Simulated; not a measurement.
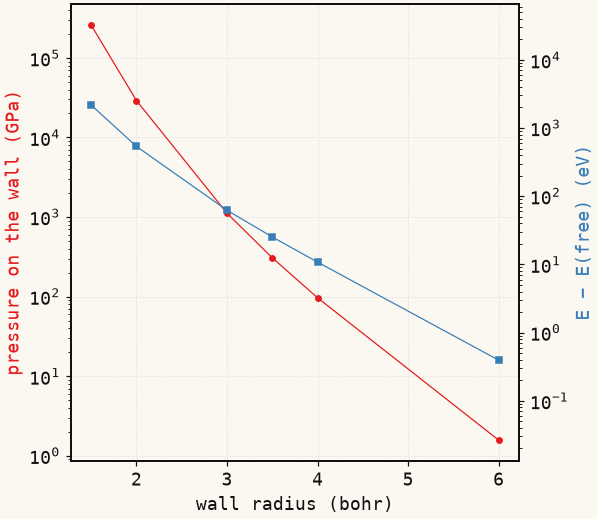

Bh⁺ (Z = 107, 106 electrons) in the configuration [Rn] 5f14 6d4 7s2 (high spin). It is put inside a hard spherical wall of varying radius. Method: scalar-relativistic Kohn-Sham, PBEsol, spin-polarised, spherical densities, finite nucleus; computed with the in-house radial solver. The plot shows the pressure on the wall (left axis) and the energy above the free species (right axis).

Question: Read the pressure and the energy cost of confinement.

Answer: The pressure grows from 1.6 GPa at 6 bohr through 310 GPa at 3.5 bohr to 260000 GPa at 1.5 bohr, and the energy above the free species from 0.394 eV through 25.2 eV to 2170 eV. The pressure is −dE/dV with V = 4πR³/3.

Cost: 10 timed runs behind this took 0.34 to 0.4 s of wall time each (median 0.38 s), on one thread (processor not recorded).
